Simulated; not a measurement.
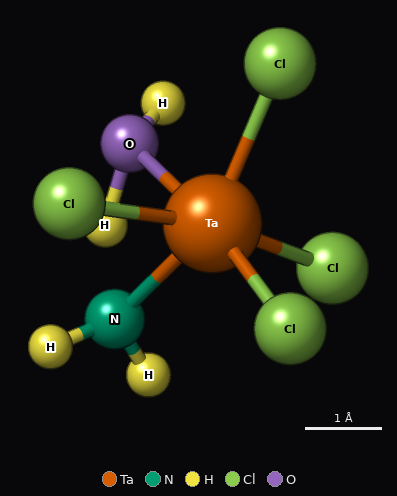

**Figure 1.** The structure as given in the input (ball-and-stick view, seen at a tilt). Sticks mark near contacts.

## Run report: TaNH$_{4}$Cl$_{4}$O, molecular dynamics (part 1 of 3)

TaNH$_{4}$Cl$_{4}$O, computed with RKS PBE/def2-SVP.

It belongs to a series of runs on one base structure; here: dynamics from the highest image of the converged band.

## Output
```
Engine: dft, aarch64-unknown-linux-gnu
Functional definition: PBE
  parameter kappa = 0.804
  parameter beta = 0.06672455060314922
  exchange = pbe_x(kappa = kappa, mu = beta*pi^2/3)
  correlation = pbe_c(beta = beta)
1631 factors; their error is unknown
mean field evaluation 1: about -55199.2374 eV, gradient 7.7e1 eV
mean field evaluation 2: about -54961.3257 eV, gradient 2.8e2 eV
mean field evaluation 4: about -55204.9591 eV, gradient 5.0e1 eV
mean field evaluation 8: about -55210.8340 eV, gradient 9.0e-1 eV
mean field evaluation 16: about -55210.7456 eV, gradient 2.0e-3 eV
mean field -55210.74562249 eV, -2028.9574784389 hartree, gradient 3.4e-5 eV, S^2 0.000000; 0 other end points of the search recorded, 0 dependent functions left out
the calculation of the forces begins
reference -55210.74569046 eV, -2028.9574809368 hartree; 50, 50 occupied and 102, 102 virtual orbitals, 1631 factors
md step     0: t =     0.00 fs  T =   300.0 K  F+E_penalty+E_count = -55210.74562249 eV  E_kin = 0.349002 eV  conserved = -55210.39662049 eV  (32 SCF iters)
these checks for a lower state are left out or cut short: starts, cluster_reference, orbital_swaps, neighbouring_geometries, increment
1631 factors; their error is unknown
mean field -55210.74082671 eV, -2028.9573021975 hartree, gradient 2.3e-5 eV, S^2 0.000000; 0 other end points of the search recorded, 0 dependent functions left out
the calculation of the forces begins
reference -55210.74089468 eV, -2028.9573046954 hartree; 50, 50 occupied and 102, 102 virtual orbitals, 1631 factors
md step     1: t =     0.50 fs  T =   296.0 K  F+E_penalty+E_count = -55210.74082671 eV  E_kin = 0.344316 eV  conserved = -55210.39651100 eV  (32 SCF iters)
[... from here on the SCF iterations and repeated set-up lines of each step are left out, up to the last step ...]
md step     2: t =     1.00 fs  T =   284.9 K  F+E_penalty+E_count = -55210.72773148 eV  E_kin = 0.331480 eV  conserved = -55210.39625160 eV  (32 SCF iters)
md step     3: t =     1.50 fs  T =   270.3 K  F+E_penalty+E_count = -55210.71034500 eV  E_kin = 0.314393 eV  conserved = -55210.39595179 eV  (32 SCF iters)
md step     4: t =     2.00 fs  T =   255.8 K  F+E_penalty+E_count = -55210.69332179 eV  E_kin = 0.297592 eV  conserved = -55210.39573009 eV  (32 SCF iters)
md step     5: t =     2.50 fs  T =   244.5 K  F+E_penalty+E_count = -55210.68011849 eV  E_kin = 0.284454 eV  conserved = -55210.39566419 eV  (33 SCF iters)
md step     6: t =     3.00 fs  T =   237.3 K  F+E_penalty+E_count = -55210.67177671 eV  E_kin = 0.276015 eV  conserved = -55210.39576212 eV  (33 SCF iters)
md step     7: t =     3.50 fs  T =   232.8 K  F+E_penalty+E_count = -55210.66678592 eV  E_kin = 0.270821 eV  conserved = -55210.39596450 eV  (33 SCF iters)
md step     8: t =     4.00 fs  T =   228.5 K  F+E_penalty+E_count = -55210.66199916 eV  E_kin = 0.265825 eV  conserved = -55210.39617374 eV  (33 SCF iters)
md step     9: t =     4.50 fs  T =   221.7 K  F+E_penalty+E_count = -55210.65416052 eV  E_kin = 0.257868 eV  conserved = -55210.39629256 eV  (33 SCF iters)
md step    10: t =     5.00 fs  T =   210.8 K  F+E_penalty+E_count = -55210.64143907 eV  E_kin = 0.245181 eV  conserved = -55210.39625785 eV  (33 SCF iters)
md step    11: t =     5.50 fs  T =   196.3 K  F+E_penalty+E_count = -55210.62441085 eV  E_kin = 0.228343 eV  conserved = -55210.39606788 eV  (33 SCF iters)
md step    12: t =     6.00 fs  T =   180.8 K  F+E_penalty+E_count = -55210.60607008 eV  E_kin = 0.210279 eV  conserved = -55210.39579121 eV  (33 SCF iters)
md step    13: t =     6.50 fs  T =   167.8 K  F+E_penalty+E_count = -55210.59073434 eV  E_kin = 0.195187 eV  conserved = -55210.39554769 eV  (33 SCF iters)
md step    14: t =     7.00 fs  T =   160.5 K  F+E_penalty+E_count = -55210.58217969 eV  E_kin = 0.186726 eV  conserved = -55210.39545365 eV  (33 SCF iters)
md step    15: t =     7.50 fs  T =   160.1 K  F+E_penalty+E_count = -55210.58185782 eV  E_kin = 0.186300 eV  conserved = -55210.39555787 eV  (34 SCF iters)
md step    16: t =     8.00 fs  T =   165.3 K  F+E_penalty+E_count = -55210.58815467 eV  E_kin = 0.192342 eV  conserved = -55210.39581306 eV  (34 SCF iters)
md step    17: t =     8.50 fs  T =   172.8 K  F+E_penalty+E_count = -55210.59711162 eV  E_kin = 0.201007 eV  conserved = -55210.39610491 eV  (34 SCF iters)
md step    18: t =     9.00 fs  T =   178.7 K  F+E_penalty+E_count = -55210.60418651 eV  E_kin = 0.207874 eV  conserved = -55210.39631289 eV  (34 SCF iters)
md step    19: t =     9.50 fs  T =   180.3 K  F+E_penalty+E_count = -55210.60613243 eV  E_kin = 0.209770 eV  conserved = -55210.39636249 eV  (35 SCF iters)
md step    20: t =    10.00 fs  T =   177.0 K  F+E_penalty+E_count = -55210.60217600 eV  E_kin = 0.205929 eV  conserved = -55210.39624664 eV  (33 SCF iters)
md step    21: t =    10.50 fs  T =   170.3 K  F+E_penalty+E_count = -55210.59413363 eV  E_kin = 0.198112 eV  conserved = -55210.39602179 eV  (34 SCF iters)
md step    22: t =    11.00 fs  T =   163.1 K  F+E_penalty+E_count = -55210.58553052 eV  E_kin = 0.189747 eV  conserved = -55210.39578398 eV  (34 SCF iters)
md step    23: t =    11.50 fs  T =   158.6 K  F+E_penalty+E_count = -55210.58008801 eV  E_kin = 0.184454 eV  conserved = -55210.39563448 eV  (34 SCF iters)
md step    24: t =    12.00 fs  T =   158.6 K  F+E_penalty+E_count = -55210.58014109 eV  E_kin = 0.184503 eV  conserved = -55210.39563799 eV  (34 SCF iters)
md step    25: t =    12.50 fs  T =   163.2 K  F+E_penalty+E_count = -55210.58564072 eV  E_kin = 0.189850 eV  conserved = -55210.39579041 eV  (34 SCF iters)
md step    26: t =    13.00 fs  T =   170.4 K  F+E_penalty+E_count = -55210.59422626 eV  E_kin = 0.198209 eV  conserved = -55210.39601707 eV  (34 SCF iters)
md step    27: t =    13.50 fs  T =   177.2 K  F+E_penalty+E_count = -55210.60239002 eV  E_kin = 0.206186 eV  conserved = -55210.39620416 eV  (33 SCF iters)
md step    28: t =    14.00 fs  T =   181.4 K  F+E_penalty+E_count = -55210.60723794 eV  E_kin = 0.210986 eV  conserved = -55210.39625211 eV  (34 SCF iters)
md step    29: t =    14.50 fs  T =   182.2 K  F+E_penalty+E_count = -55210.60805005 eV  E_kin = 0.211932 eV  conserved = -55210.39611792 eV  (34 SCF iters)
md step    30: t =    15.00 fs  T =   181.5 K  F+E_penalty+E_count = -55210.60694237 eV  E_kin = 0.211104 eV  conserved = -55210.39583810 eV  (34 SCF iters)
md step    31: t =    15.50 fs  T =   182.9 K  F+E_penalty+E_count = -55210.60829586 eV  E_kin = 0.212780 eV  conserved = -55210.39551581 eV  (34 SCF iters)
md step    32: t =    16.00 fs  T =   190.7 K  F+E_penalty+E_count = -55210.61716990 eV  E_kin = 0.221895 eV  conserved = -55210.39527510 eV  (32 SCF iters)
md step    33: t =    16.50 fs  T =   208.2 K  F+E_penalty+E_count = -55210.63740310 eV  E_kin = 0.242196 eV  conserved = -55210.39520747 eV  (32 SCF iters)
md step    34: t =    17.00 fs  T =   236.3 K  F+E_penalty+E_count = -55210.67022646 eV  E_kin = 0.274883 eV  conserved = -55210.39534349 eV  (33 SCF iters)
md step    35: t =    17.50 fs  T =   273.5 K  F+E_penalty+E_count = -55210.71384422 eV  E_kin = 0.318181 eV  conserved = -55210.39566320 eV  (33 SCF iters)
md step    36: t =    18.00 fs  T =   316.1 K  F+E_penalty+E_count = -55210.76382342 eV  E_kin = 0.367683 eV  conserved = -55210.39614013 eV  (34 SCF iters)
md step    37: t =    18.50 fs  T =   358.4 K  F+E_penalty+E_count = -55210.81368252 eV  E_kin = 0.416909 eV  conserved = -55210.39677325 eV  (33 SCF iters)
md step    38: t =    19.00 fs  T =   393.4 K  F+E_penalty+E_count = -55210.85521419 eV  E_kin = 0.457655 eV  conserved = -55210.39755907 eV  (34 SCF iters)
md step    39: t =    19.50 fs  T =   413.1 K  F+E_penalty+E_count = -55210.87895141 eV  E_kin = 0.480588 eV  conserved = -55210.39836365 eV  (34 SCF iters)
md step    40: t =    20.00 fs  T =   410.7 K  F+E_penalty+E_count = -55210.87657311 eV  E_kin = 0.477835 eV  conserved = -55210.39873833 eV  (34 SCF iters)
md step    41: t =    20.50 fs  T =   386.4 K  F+E_penalty+E_count = -55210.84751742 eV  E_kin = 0.449547 eV  conserved = -55210.39797025 eV  (34 SCF iters)
md step    42: t =    21.00 fs  T =   354.5 K  F+E_penalty+E_count = -55210.80827182 eV  E_kin = 0.412453 eV  conserved = -55210.39581926 eV  (34 SCF iters)
md step    43: t =    21.50 fs  T =   343.8 K  F+E_penalty+E_count = -55210.79357205 eV  E_kin = 0.399987 eV  conserved = -55210.39358537 eV  (34 SCF iters)
md step    44: t =    22.00 fs  T =   380.6 K  F+E_penalty+E_count = -55210.83634615 eV  E_kin = 0.442803 eV  conserved = -55210.39354297 eV  (34 SCF iters)
md step    45: t =    22.50 fs  T =   464.4 K  F+E_penalty+E_count = -55210.93649925 eV  E_kin = 0.540273 eV  conserved = -55210.39622651 eV  (34 SCF iters)
md step    46: t =    23.00 fs  T =   562.9 K  F+E_penalty+E_count = -55211.05440212 eV  E_kin = 0.654882 eV  conserved = -55210.39951962 eV  (34 SCF iters)
md step    47: t =    23.50 fs  T =   635.3 K  F+E_penalty+E_count = -55211.14025614 eV  E_kin = 0.739047 eV  conserved = -55210.40120946 eV  (34 SCF iters)
md step    48: t =    24.00 fs  T =   657.7 K  F+E_penalty+E_count = -55211.16608735 eV  E_kin = 0.765180 eV  conserved = -55210.40090774 eV  (35 SCF iters)
md step    49: t =    24.50 fs  T =   630.8 K  F+E_penalty+E_count = -55211.13327886 eV  E_kin = 0.733820 eV  conserved = -55210.39945888 eV  (34 SCF iters)
md step    50: t =    25.00 fs  T =   570.6 K  F+E_penalty+E_count = -55211.06154973 eV  E_kin = 0.663768 eV  conserved = -55210.39778193 eV  (34 SCF iters)
md step    51: t =    25.50 fs  T =   497.7 K  F+E_penalty+E_count = -55210.97543544 eV  E_kin = 0.579039 eV  conserved = -55210.39639611 eV  (34 SCF iters)
md step    52: t =    26.00 fs  T =   430.3 K  F+E_penalty+E_count = -55210.89600622 eV  E_kin = 0.500550 eV  conserved = -55210.39545651 eV  (34 SCF iters)
md step    53: t =    26.50 fs  T =   380.8 K  F+E_penalty+E_count = -55210.83797667 eV  E_kin = 0.443057 eV  conserved = -55210.39491993 eV  (34 SCF iters)
md step    54: t =    27.00 fs  T =   357.0 K  F+E_penalty+E_count = -55210.80997549 eV  E_kin = 0.415292 eV  conserved = -55210.39468360 eV  (34 SCF iters)
md step    55: t =    27.50 fs  T =   362.1 K  F+E_penalty+E_count = -55210.81589549 eV  E_kin = 0.421221 eV  conserved = -55210.39467466 eV  (34 SCF iters)
md step    56: t =    28.00 fs  T =   396.3 K  F+E_penalty+E_count = -55210.85592269 eV  E_kin = 0.461026 eV  conserved = -55210.39489624 eV  (34 SCF iters)
md step    57: t =    28.50 fs  T =   456.5 K  F+E_penalty+E_count = -55210.92650463 eV  E_kin = 0.531065 eV  conserved = -55210.39544003 eV  (34 SCF iters)
md step    58: t =    29.00 fs  T =   535.2 K  F+E_penalty+E_count = -55211.01910396 eV  E_kin = 0.622647 eV  conserved = -55210.39645712 eV  (34 SCF iters)
md step    59: t =    29.50 fs  T =   619.0 K  F+E_penalty+E_count = -55211.11822958 eV  E_kin = 0.720157 eV  conserved = -55210.39807297 eV  (34 SCF iters)
md step    60: t =    30.00 fs  T =   687.7 K  F+E_penalty+E_count = -55211.20023474 eV  E_kin = 0.800069 eV  conserved = -55210.40016556 eV  (35 SCF iters)
md step    61: t =    30.50 fs  T =   717.2 K  F+E_penalty+E_count = -55211.23631415 eV  E_kin = 0.834335 eV  conserved = -55210.40197884 eV  (34 SCF iters)
md step    62: t =    31.00 fs  T =   690.4 K  F+E_penalty+E_count = -55211.20504448 eV  E_kin = 0.803144 eV  conserved = -55210.40190016 eV  (34 SCF iters)
md step    63: t =    31.50 fs  T =   616.6 K  F+E_penalty+E_count = -55211.11587541 eV  E_kin = 0.717363 eV  conserved = -55210.39851231 eV  (34 SCF iters)
md step    64: t =    32.00 fs  T =   543.6 K  F+E_penalty+E_count = -55211.02584316 eV  E_kin = 0.632438 eV  conserved = -55210.39340491 eV  (34 SCF iters)
md step    65: t =    32.50 fs  T =   533.2 K  F+E_penalty+E_count = -55211.01188063 eV  E_kin = 0.620304 eV  conserved = -55210.39157615 eV  (33 SCF iters)
md step    66: t =    33.00 fs  T =   606.1 K  F+E_penalty+E_count = -55211.10038523 eV  E_kin = 0.705124 eV  conserved = -55210.39526117 eV  (34 SCF iters)
md step    67: t =    33.50 fs  T =   719.4 K  F+E_penalty+E_count = -55211.23731217 eV  E_kin = 0.836892 eV  conserved = -55210.40042023 eV  (34 SCF iters)
md step    68: t =    34.00 fs  T =   808.2 K  F+E_penalty+E_count = -55211.34294299 eV  E_kin = 0.940221 eV  conserved = -55210.40272156 eV  (34 SCF iters)
md step    69: t =    34.50 fs  T =   836.6 K  F+E_penalty+E_count = -55211.37518207 eV  E_kin = 0.973302 eV  conserved = -55210.40188018 eV  (34 SCF iters)
md step    70: t =    35.00 fs  T =   807.5 K  F+E_penalty+E_count = -55211.33904345 eV  E_kin = 0.939342 eV  conserved = -55210.39970131 eV  (34 SCF iters)
md step    71: t =    35.50 fs  T =   743.8 K  F+E_penalty+E_count = -55211.26291109 eV  E_kin = 0.865294 eV  conserved = -55210.39761733 eV  (33 SCF iters)
md step    72: t =    36.00 fs  T =   671.0 K  F+E_penalty+E_count = -55211.17675784 eV  E_kin = 0.780607 eV  conserved = -55210.39615127 eV  (34 SCF iters)
md step    73: t =    36.50 fs  T =   608.2 K  F+E_penalty+E_count = -55211.10286055 eV  E_kin = 0.707582 eV  conserved = -55210.39527886 eV  (34 SCF iters)
md step    74: t =    37.00 fs  T =   567.5 K  F+E_penalty+E_count = -55211.05502045 eV  E_kin = 0.660199 eV  conserved = -55210.39482114 eV  (33 SCF iters)
md step    75: t =    37.50 fs  T =   555.3 K  F+E_penalty+E_count = -55211.04064021 eV  E_kin = 0.645987 eV  conserved = -55210.39465307 eV  (33 SCF iters)
md step    76: t =    38.00 fs  T =   573.9 K  F+E_penalty+E_count = -55211.06236554 eV  E_kin = 0.667599 eV  conserved = -55210.39476666 eV  (33 SCF iters)
md step    77: t =    38.50 fs  T =   621.4 K  F+E_penalty+E_count = -55211.11817857 eV  E_kin = 0.722919 eV  conserved = -55210.39525981 eV  (34 SCF iters)
md step    78: t =    39.00 fs  T =   690.9 K  F+E_penalty+E_count = -55211.20003300 eV  E_kin = 0.803737 eV  conserved = -55210.39629649 eV  (34 SCF iters)
md step    79: t =    39.50 fs  T =   768.2 K  F+E_penalty+E_count = -55211.29171756 eV  E_kin = 0.893701 eV  conserved = -55210.39801621 eV  (34 SCF iters)
md step    80: t =    40.00 fs  T =   831.4 K  F+E_penalty+E_count = -55211.36751601 eV  E_kin = 0.967205 eV  conserved = -55210.40031085 eV  (34 SCF iters)
md step    81: t =    40.50 fs  T =   853.4 K  F+E_penalty+E_count = -55211.39521505 eV  E_kin = 0.992818 eV  conserved = -55210.40239698 eV  (35 SCF iters)
md step    82: t =    41.00 fs  T =   813.9 K  F+E_penalty+E_count = -55211.34940483 eV  E_kin = 0.946897 eV  conserved = -55210.40250814 eV  (33 SCF iters)
md step    83: t =    41.50 fs  T =   720.9 K  F+E_penalty+E_count = -55211.23756029 eV  E_kin = 0.838626 eV  conserved = -55210.39893458 eV  (33 SCF iters)
md step    84: t =    42.00 fs  T =   625.3 K  F+E_penalty+E_count = -55211.12063495 eV  E_kin = 0.727393 eV  conserved = -55210.39324159 eV  (33 SCF iters)
md step    85: t =    42.50 fs  T =   596.1 K  F+E_penalty+E_count = -55211.08459932 eV  E_kin = 0.693488 eV  conserved = -55210.39111086 eV  (33 SCF iters)
md step    86: t =    43.00 fs  T =   657.5 K  F+E_penalty+E_count = -55211.16021872 eV  E_kin = 0.764947 eV  conserved = -55210.39527178 eV  (31 SCF iters)
md step    87: t =    43.50 fs  T =   761.5 K  F+E_penalty+E_count = -55211.28689100 eV  E_kin = 0.885854 eV  conserved = -55210.40103746 eV  (33 SCF iters)
md step    88: t =    44.00 fs  T =   836.2 K  F+E_penalty+E_count = -55211.37611482 eV  E_kin = 0.972743 eV  conserved = -55210.40337226 eV  (33 SCF iters)
md step    89: t =    44.50 fs  T =   844.7 K  F+E_penalty+E_count = -55211.38478503 eV  E_kin = 0.982672 eV  conserved = -55210.40211263 eV  (33 SCF iters)
md step    90: t =    45.00 fs  T =   794.4 K  F+E_penalty+E_count = -55211.32365970 eV  E_kin = 0.924136 eV  conserved = -55210.39952417 eV  (32 SCF iters)
md step    91: t =    45.50 fs  T =   713.3 K  F+E_penalty+E_count = -55211.22713284 eV  E_kin = 0.829838 eV  conserved = -55210.39729462 eV  (34 SCF iters)
md step    92: t =    46.00 fs  T =   628.8 K  F+E_penalty+E_count = -55211.12745329 eV  E_kin = 0.731544 eV  conserved = -55210.39590965 eV  (34 SCF iters)
md step    93: t =    46.50 fs  T =   559.2 K  F+E_penalty+E_count = -55211.04570114 eV  E_kin = 0.650518 eV  conserved = -55210.39518303 eV  (34 SCF iters)
md step    94: t =    47.00 fs  T =   514.4 K  F+E_penalty+E_count = -55210.99329415 eV  E_kin = 0.598470 eV  conserved = -55210.39482462 eV  (34 SCF iters)
md step    95: t =    47.50 fs  T =   499.5 K  F+E_penalty+E_count = -55210.97579388 eV  E_kin = 0.581091 eV  conserved = -55210.39470262 eV  (34 SCF iters)
md step    96: t =    48.00 fs  T =   515.7 K  F+E_penalty+E_count = -55210.99479781 eV  E_kin = 0.599937 eV  conserved = -55210.39486101 eV  (34 SCF iters)
md step    97: t =    48.50 fs  T =   560.4 K  F+E_penalty+E_count = -55211.04737164 eV  E_kin = 0.651927 eV  conserved = -55210.39544484 eV  (34 SCF iters)
md step    98: t =    49.00 fs  T =   625.3 K  F+E_penalty+E_count = -55211.12405000 eV  E_kin = 0.727431 eV  conserved = -55210.39661869 eV  (34 SCF iters)
md step    99: t =    49.50 fs  T =   694.8 K  F+E_penalty+E_count = -55211.20676581 eV  E_kin = 0.808319 eV  conserved = -55210.39844723 eV  (34 SCF iters)
md step   100: t =    50.00 fs  T =   746.2 K  F+E_penalty+E_count = -55211.26873927 eV  E_kin = 0.868099 eV  conserved = -55210.40064059 eV  (33 SCF iters)
md step   101: t =    50.50 fs  T =   754.8 K  F+E_penalty+E_count = -55211.28020339 eV  E_kin = 0.878034 eV  conserved = -55210.40216960 eV  (34 SCF iters)
md step   102: t =    51.00 fs  T =   708.0 K  F+E_penalty+E_count = -55211.22491748 eV  E_kin = 0.823643 eV  conserved = -55210.40127490 eV  (33 SCF iters)
md step   103: t =    51.50 fs  T =   625.6 K  F+E_penalty+E_count = -55211.12487778 eV  E_kin = 0.727753 eV  conserved = -55210.39712484 eV  (33 SCF iters)
md step   104: t =    52.00 fs  T =   562.9 K  F+E_penalty+E_count = -55211.04742677 eV  E_kin = 0.654819 eV  conserved = -55210.39260797 eV  (33 SCF iters)
md step   105: t =    52.50 fs  T =   573.6 K  F+E_penalty+E_count = -55211.05996206 eV  E_kin = 0.667272 eV  conserved = -55210.39269045 eV  (33 SCF iters)
md step   106: t =    53.00 fs  T =   656.8 K  F+E_penalty+E_count = -55211.16145290 eV  E_kin = 0.764059 eV  conserved = -55210.39739392 eV  (33 SCF iters)
md step   107: t =    53.50 fs  T =   757.1 K  F+E_penalty+E_count = -55211.28242273 eV  E_kin = 0.880823 eV  conserved = -55210.40159996 eV  (33 SCF iters)
md step   108: t =    54.00 fs  T =   819.2 K  F+E_penalty+E_count = -55211.35533753 eV  E_kin = 0.953015 eV  conserved = -55210.40232217 eV  (33 SCF iters)
md step   109: t =    54.50 fs  T =   825.3 K  F+E_penalty+E_count = -55211.36075533 eV  E_kin = 0.960053 eV  conserved = -55210.40070282 eV  (33 SCF iters)
md step   110: t =    55.00 fs  T =   788.4 K  F+E_penalty+E_count = -55211.31598596 eV  E_kin = 0.917200 eV  conserved = -55210.39878635 eV  (33 SCF iters)
md step   111: t =    55.50 fs  T =   729.9 K  F+E_penalty+E_count = -55211.24653676 eV  E_kin = 0.849082 eV  conserved = -55210.39745514 eV  (34 SCF iters)
md step   112: t =    56.00 fs  T =   666.2 K  F+E_penalty+E_count = -55211.17163750 eV  E_kin = 0.775025 eV  conserved = -55210.39661211 eV  (34 SCF iters)
md step   113: t =    56.50 fs  T =   608.6 K  F+E_penalty+E_count = -55211.10403083 eV  E_kin = 0.708066 eV  conserved = -55210.39596460 eV  (34 SCF iters)
md step   114: t =    57.00 fs  T =   565.7 K  F+E_penalty+E_count = -55211.05354832 eV  E_kin = 0.658139 eV  conserved = -55210.39540972 eV  (34 SCF iters)
```

Run time: the PBE/def2-SVP dynamics run behind this (11 atoms in its input) took 9.8 min of wall time on 4 threads of Arm Neoverse V2, with a peak memory of 0.25 GiB. Command: `dft run input.yaml --threads 4 --pin off --max-ram 5120MiB --backend cpu --events-out ev --progress --plain --runs-dir out`. The host was shared, and the program was a development build.
